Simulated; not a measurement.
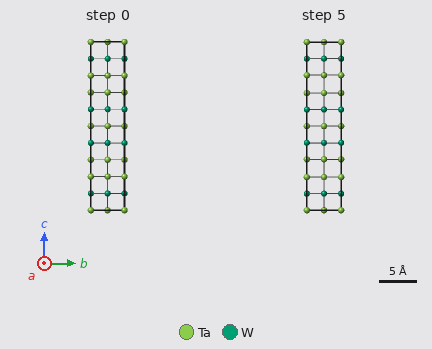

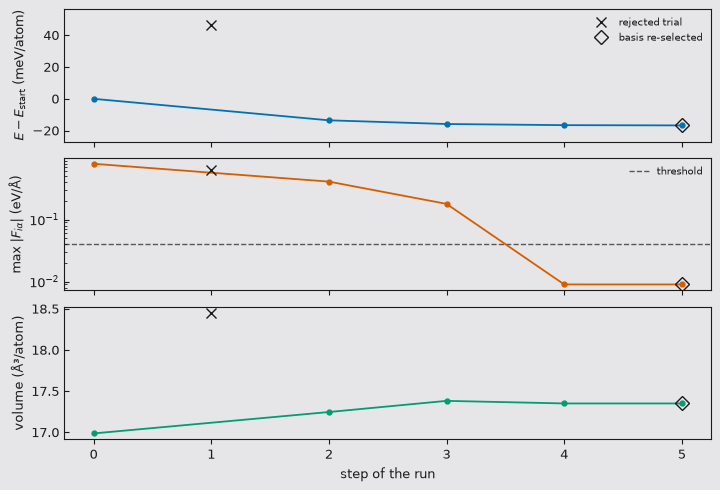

First and last geometry of a relaxation of a crystal of Ta₃W₂ (a generated structure, set up in Fmmm) (coarse preliminary run), with the history of the run. Style: ball-and-stick. Shown: the conventional cell (4 times the calculation's cell), along the a axis. Lengths and directions refer to the drawn axes.

Level of theory: DFT PBE, scalar-relativistic, plane waves, PAW. Set-up: plane-wave cutoff 420 eV; k-point mesh 6 × 6 × 6; occupations gaussian; smearing width 0.1 eV; no spin polarisation; cell and atoms relaxed; force threshold 0.04 eV/Å; at most 70 steps.

### Did the run converge, and what did it change?

It converged. Over 3 accepted moves (5 points after the start) the energy falls by 16.7 meV per atom. Largest force component: 0.8 eV/Å at the start, 0.009 eV/Å at the end. Pressure: 4.63 GPa at the start and −0.15 GPa at the end. The line search rejected the trial step at point 1 of the run. The SCF was repeated once at an unchanged geometry on a basis and grid sized afresh for the cell, which shifted the energy by 0.2 meV per atom at most. The largest moves relative to the cell, 0.066 Å, are those of Ta atoms. By element the largest moves are Ta 0.066 Å, W 0.026 Å. Cell: a 3.239 → 3.249 Å (+0.3 %), b 4.580 → 4.668 Å (+1.9 %), c 22.901 → 22.885 Å (−0.1 %). Volume +2.1 %. Some distances before and after: Ta–Ta 3.239 → 3.362 Å, Ta–Ta 2.805 → 2.915 Å, W–W 2.805 → 2.843 Å, Ta–Ta 2.805 → 2.843 Å. The space group stays Fmmm (No. 69).

Limits of the set-up: the k-point mesh is coarse for a cell with partly filled bands.

Run time: the PBE cell relaxation behind this (5 atoms in its input) took 38 s of wall time on 4 threads of AMD EPYC (Zen 3), with a peak memory of 0.53 GiB. Command: `dft run input.yaml --threads 4 --pin off --max-ram 8192MiB --backend cpu --events-out ev --progress --plain --runs-dir out`. The host was shared, and the program was a development build.
